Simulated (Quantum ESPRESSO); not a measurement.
# Bands of HgBr₂ along high-symmetry lines

A single layer of HgBr₂ with a hexagonal cell, 3.5 Å from its lowest to its highest nuclei; a = 3.945 Å in the plane. These bands were taken from a PBE calculation by Quantum ESPRESSO (a plane-wave cutoff of 1034 eV). Dots are the computed points. Zero is the top of the valence band.

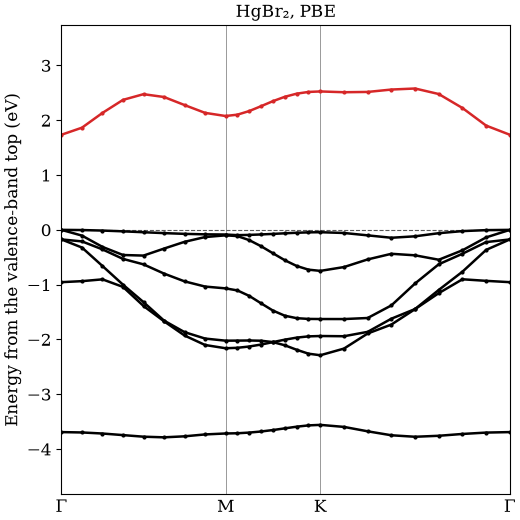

## Questions

1. Where on the path is the highest filled state?
2. Where does the lowest empty state lie?
3. Is the gap on this path direct, and how large is it?

## Answers

1. At Γ.
2. At Γ.
3. Direct, 1.74 eV.

PBE as a rule gives too small a gap, so the measured one is probably larger. Spin–orbit coupling is left out.

Wall times in the study that this comes from, which may hold more runs than are used here (Quantum ESPRESSO's pw.x, PBE, HgBr2, 3 atoms, cutoff 76 Ry), all on 4 MPI ranks of Arm Neoverse V1, shared host:

| run | k-mesh | wall time |
| --- | --- | --- |
| SCF | 9×9×1 | 32 s |
| bands at fixed density | – | 20 s |

Each time is that of one step. Some steps read the files of earlier runs, which need not all be listed here.

[This study's Quantum ESPRESSO runs used version 7.5.]
